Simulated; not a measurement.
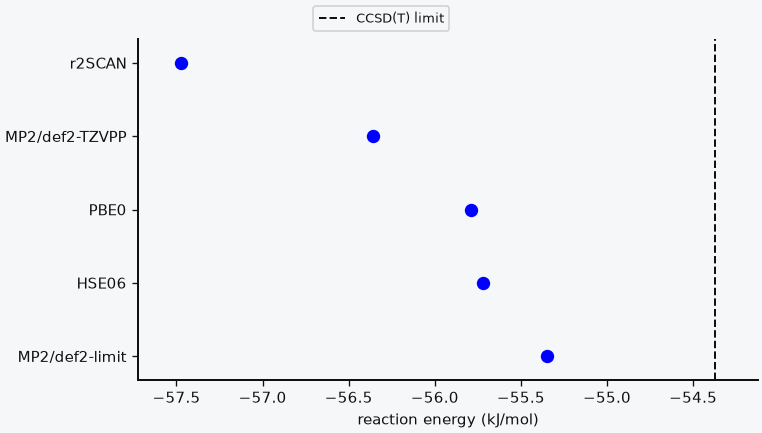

Electronic reaction energy of C₂H₈GaN (C[CH2][GaH][NH2]) + NH₃ (N) → GaN₂H₅ ([NH2][GaH][NH2]) + C₂H₆ (CC) (SMILES in brackets) at several levels (functionals in def2-TZVPP unless a basis is named), isolated molecules at PBE0-D4 triple-zeta geometries, minima by their frequencies, no zero-point or thermal terms. The line is frozen-core CCSD(T) at the basis limit (MP2 extrapolated from triple and quadruple zeta, plus CCSD(T) less MP2 in a smaller set). The distance of MP2/def2-TZVPP to the limit includes basis error.

**Which level comes closest to the line (CCSD(T) limit), and which misses most?**

Closest MP2/def2-limit (−55.3 kJ/mol), against −54.4 kJ/mol; farthest r2SCAN (−57.5 kJ/mol).

**What do zero-point energy and temperature add?**

Zero-point change −0.1 kJ/mol; at 298.15 K and 1 bar the CCSD(T) limit plus thermal terms gives an enthalpy of reaction of −54.7 and a free energy of −58.1 kJ/mol (harmonic PBE0-D4 modes, ideal gas).

Note: no scalar relativity up to krypton; outer-core shells are correlated without core-valence functions, which makes the correlated values less sure; one conformer of each flexible molecule.
